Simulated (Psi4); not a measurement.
Single-point calculation of GeH2Br2

The run: single-point calculation of GeH2Br2, SMILES [Br][GeH2][Br]. Method and program: PBE/def2-SVPD, RKS (Psi4 1.11).

The geometry comes from this level: PBE0-D4/def2-TZVP.

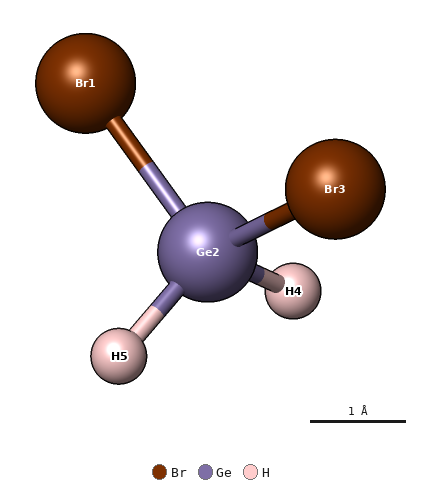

Fig. 1: The input geometry (ball-and-stick view, seen at a tilt; atoms are numbered from 1 in the order of the input). Sticks mark near contacts. Bond lengths as drawn: Br–Ge 2.30 Å and Ge–H 1.53 Å.

## Input file (run.py)
```python
import psi4

psi4.set_memory('1600 MB')
psi4.set_num_threads(1)
psi4.core.set_output_file('psi4.out', False)

mol = psi4.geometry("""
0 1
Br    -0.832900     0.417500     1.958700
Ge    -0.101300     0.007800    -0.177700
Br     2.082000    -0.695700    -0.102900
H     -0.151400     1.321900    -0.958200
H     -0.946600    -1.125100    -0.761200
symmetry c1
""")

psi4.set_options(dict(basis='def2-SVPD', scf_type='df', guess='sapgau'))

e_tot = psi4.energy('pbe', molecule=mol)
print(f'total energy {e_tot:.8f} hartree = {e_tot * 27.211386:.5f} eV')
```

Machine: 1 thread of Intel Xeon (Granite Rapids), 16 GiB of memory available, shared host.

Launch command:
```bash
python run.py
```

## Log
```
=> Loading Basis Set <=

    Name: DEF2-SVPD
    Role: ORBITAL
    Keyword: BASIS

         ---------------------------------------------------------
                                   SCF
                              RKS Reference
                        1 Threads,   1525 MiB Core
         ---------------------------------------------------------

  ==> Geometry <==

    Molecular point group: c1
    Full point group: C1

    Geometry (in Angstrom), charge = 0, multiplicity = 1:

       Center              X                  Y                   Z               Mass
    ------------   -----------------  -----------------  -----------------  -----------------
         BR          -1.217811408432     0.508101184879     1.395813267472    78.918337600000
         GE          -0.486211408432     0.098401184879    -0.740586732528    73.921177761000
         BR           1.697088591568    -0.605098815121    -0.665786732528    78.918337600000
         H           -0.536311408432     1.412501184879    -1.521086732528     1.007825032230
         H           -1.331511408432    -1.034498815121    -1.324086732528     1.007825032230

  Running in c1 symmetry.

  Rotational constants: A =      0.17121  B =      0.03036  C =      0.02606 [cm^-1]
  Rotational constants: A =   5132.64570  B =    910.20991  C =    781.12814 [MHz]
  Nuclear repulsion =  735.847224160171777

  Charge       = 0
  Multiplicity = 1
  Electrons    = 104
  Nalpha       = 52
  Nbeta        = 52

  ==> Algorithm <==

  SCF Algorithm Type is DF.
  DIIS enabled.
  MOM disabled.
  Fractional occupation disabled.
  Guess Type is SAPGAU.
  Energy threshold   = 1.00e-06
  Density threshold  = 1.00e-06
  Integral threshold = 1.00e-12

  ==> Primary Basis <==

  Basis Set: DEF2-SVPD
    Blend: DEF2-SVPD
    Number of shells: 52
    Number of basis functions: 136
    Number of Cartesian functions: 148
    Spherical Harmonics?: true
    Max angular momentum: 2

  ==> DFT Potential <==

   => LibXC <=

    Version 7.1.2

   => Composite Functional: PBE <=

    PBE GGA Exchange-Correlation Functional

    Deriv               =              1
    GGA                 =           TRUE
    Meta                =          FALSE

    Exchange Hybrid     =          FALSE
    MP2 Hybrid          =          FALSE

   => Exchange Functionals <=

    1.0000     XC_GGA_X_PBE

   => Correlation Functionals <=

    1.0000     XC_GGA_C_PBE

   => LibXC Density Thresholds  <==

    XC_GGA_C_PBE:  1.00E-12
    XC_GGA_X_PBE:  1.00E-15

   => Molecular Quadrature <=

    Radial Scheme          =       TREUTLER
    Pruning Scheme         =           NONE
    Nuclear Scheme         =       TREUTLER

    Blocking Scheme        =         OCTREE
    BS radius alpha        =              1
    Pruning alpha          =              1
    Radial Points          =             75
    Spherical Points       =            302
    Total Points           =         108867
    Total Blocks           =            909
    Max Points             =            256
    Max Functions          =            126
    Weights Tolerance      =       1.00E-15

   => Loading Basis Set <=

    Name: (DEF2-SVPD AUX)
    Role: JKFIT
    Keyword: DF_BASIS_SCF

   => Loading Basis Set <=

    Name: SAP_HELFEM_LARGE
    Role: ORBITAL
    Keyword: SAPGAU_BASIS

  ==> Integral Setup <==

  DFHelper Memory: AOs need 0.119 GiB; user supplied 0.815 GiB.
  SCF_SUBTYPE=INCORE selected. In-core MEM_DF algorithm will be used.
  Using in-core AOs.

  ==> MemDFJK: Density-Fitted J/K Matrices <==

    J tasked:                   Yes
    K tasked:                    No
    wK tasked:                   No
    Memory [MiB]:               834
    Algorithm:                 Core
    Schwarz Cutoff:           1E-12
    Mask sparsity (%):       5.4498
    Fitting Condition:        1E-10

   => Auxiliary Basis Set <=

  Basis Set: (DEF2-SVPD AUX)
    Blend: DEF2-UNIVERSAL-JKFIT
    Number of shells: 192
    Number of basis functions: 834
    Number of Cartesian functions: 1153
    Spherical Harmonics?: true
    Max angular momentum: 5

  Cached 100.0% of DFT collocation blocks in 0.302 [GiB].

  Minimum eigenvalue in the overlap matrix is 6.5240840918E-04.
  Reciprocal condition number of the overlap matrix is 9.5570304160E-05.
    Using symmetric orthogonalization.

  ==> Pre-Iterations <==

   -------------------------------------------------------
    Irrep   Nso     Nmo     Nalpha   Nbeta   Ndocc  Nsocc
   -------------------------------------------------------
     A        136     136      52      52      52       0
   -------------------------------------------------------
    Total     136     136      52      52      52       0
   -------------------------------------------------------

  ==> Iterations <==

                           Total Energy        Delta E     RMS |[F,P]|

   @DF-RKS iter   1: -7224.20417829007874   -7.22420e+03   6.57537e-03 DIIS/ADIIS
   @DF-RKS iter   2: -7223.72985762862754    4.74321e-01   8.24903e-03 DIIS/ADIIS
   @DF-RKS iter   3: -7224.60700210882533   -8.77144e-01   1.70642e-03 DIIS/ADIIS
   @DF-RKS iter   4: -7224.62253948025136   -1.55374e-02   6.96328e-04 DIIS/ADIIS
   @DF-RKS iter   5: -7224.62446206600180   -1.92259e-03   1.25621e-04 DIIS/ADIIS
   @DF-RKS iter   6: -7224.62456960194959   -1.07536e-04   1.54949e-05 DIIS
   @DF-RKS iter   7: -7224.62457161891689   -2.01697e-06   4.72844e-06 DIIS
   @DF-RKS iter   8: -7224.62457183589868   -2.16982e-07   1.40875e-06 DIIS
   @DF-RKS iter   9: -7224.62457186971005   -3.38114e-08   1.75020e-07 DIIS
  Energy and wave function converged.

  ==> Post-Iterations <==

   Electrons on quadrature grid:
      Ntotal   =  103.9999135072 ; deviation = -8.649e-05

    Orbital Energies [Eh]
    ---------------------

    Doubly Occupied:

       1A   -480.954908     2A   -480.954905     3A   -397.083586
       4A    -61.794001     5A    -61.793998     6A    -55.724466
       7A    -55.724453     8A    -55.721512     9A    -55.721495
      10A    -55.721359    11A    -55.721356    12A    -49.214001
      13A    -43.841815    14A    -43.841134    15A    -43.839954
      16A     -8.417975    17A     -8.417971    18A     -6.297165
      19A     -6.297161    20A     -6.287118    21A     -6.287114
      22A     -6.286611    23A     -6.286608    24A     -6.034931
      25A     -4.255237    26A     -4.252659    27A     -4.248560
      28A     -2.499284    29A     -2.499280    30A     -2.496574
      31A     -2.496569    32A     -2.496190    33A     -2.496187
      34A     -2.488822    35A     -2.488819    36A     -2.488791
      37A     -2.488788    38A     -1.160228    39A     -1.159563
      40A     -1.155410    41A     -1.155143    42A     -1.153858
      43A     -0.732477    44A     -0.711151    45A     -0.521588
      46A     -0.362504    47A     -0.352847    48A     -0.351763
      49A     -0.281242    50A     -0.274996    51A     -0.267827
      52A     -0.267154

    Virtual:

      53A     -0.085659    54A     -0.051548    55A     -0.025619
      56A      0.009100    57A      0.012968    58A      0.035247
      59A      0.037878    60A      0.042256    61A      0.052415
      62A      0.063380    63A      0.074658    64A      0.081752
      65A      0.084339    66A      0.101586    67A      0.104285
      68A      0.115856    69A      0.132989    70A      0.135731
      71A      0.140944    72A      0.189185    73A      0.203420
      74A      0.218746    75A      0.220960    76A      0.221466
      77A      0.227426    78A      0.235208    79A      0.257139
      80A      0.257719    81A      0.262602    82A      0.276335
      83A      0.320166    84A      0.320571    85A      0.326923
      86A      0.336450    87A      0.392365    88A      0.459038
      89A      0.482843    90A      0.486692    91A      0.514952
      92A      0.526982    93A      0.579266    94A      0.583847
      95A      0.601065    96A      0.628398    97A      0.652816
      98A      0.667590    99A      0.680695   100A      0.682584
     101A      0.686071   102A      0.686971   103A      0.701874
     104A      0.743946   105A      0.755585   106A      0.791021
     107A      0.823499   108A      0.856123   109A      0.876328
     110A      0.887938   111A      0.895957   112A      0.929079
     113A      0.951181   114A      1.128485   115A      1.152357
     116A      1.574595   117A      1.625928   118A      1.682138
     119A      1.722832   120A      1.865537   121A      1.961594
     122A      2.409476   123A      2.418110   124A      2.489547
     125A      2.545631   126A      2.589827   127A      3.436017
     128A      3.439626   129A      3.441896   130A      3.443969
     131A      3.446215   132A      3.462454   133A      3.492862
     134A      3.522077   135A      3.597441   136A      3.617648

    Final Occupation by Irrep:
              A
    DOCC [    52 ]
    NA   [    52 ]
    NB   [    52 ]

  @DF-RKS Final Energy: -7224.62457186971005

   => Energetics <=

    Nuclear Repulsion Energy =            735.8472241601717769
    One-Electron Energy =              -11526.7067926693052868
    Two-Electron Energy =                3827.5626539669510748
    DFT Exchange-Correlation Energy =    -261.3276573275275609
    Empirical Dispersion Energy =           0.0000000000000000
    VV10 Nonlocal Energy =                  0.0000000000000000
    Total Energy =                      -7224.6245718697100529

Computation Completed

Properties will be evaluated at   0.000000,   0.000000,   0.000000 [a0]

Properties computed using the SCF density matrix

 Multipole Moments:

 ------------------------------------------------------------------------------------
     Multipole            Electronic (a.u.)      Nuclear  (a.u.)        Total (a.u.)
 ------------------------------------------------------------------------------------

 L = 1.  Multiply by 2.5417464519 to convert [e a0] to [Debye]
 Dipole X            :          0.8868285           -1.2318869           -0.3450584
 Dipole Y            :         -0.1794625            0.2492988            0.0698363
 Dipole Z            :          1.3510265           -1.8765362           -0.5255096
 Magnitude           :                                                    0.6325368

 ------------------------------------------------------------------------------------

	total time  =          4 seconds =       0.07 minutes
```

## Standard output
```
total energy -7224.62457187 hartree = -196592.04793 eV
```

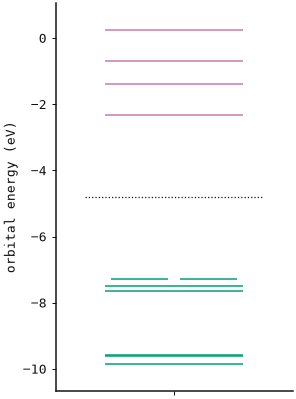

Fig. 2: Orbital energies near the frontier; the dotted line parts filled from empty levels, and levels within 0.02 eV of each other stand side by side. Highest filled −7.27 eV, lowest empty −2.33 eV, 4.94 eV apart.

## Key numbers

```csv
quantity,value
outcome,converged
total energy,−7224.624572 hartree
basis functions,136
HOMO,−7.27 eV
LUMO,−2.33 eV
dipole moment,1.61 D
wall time,4.8 s
peak memory,0.66 GiB
```
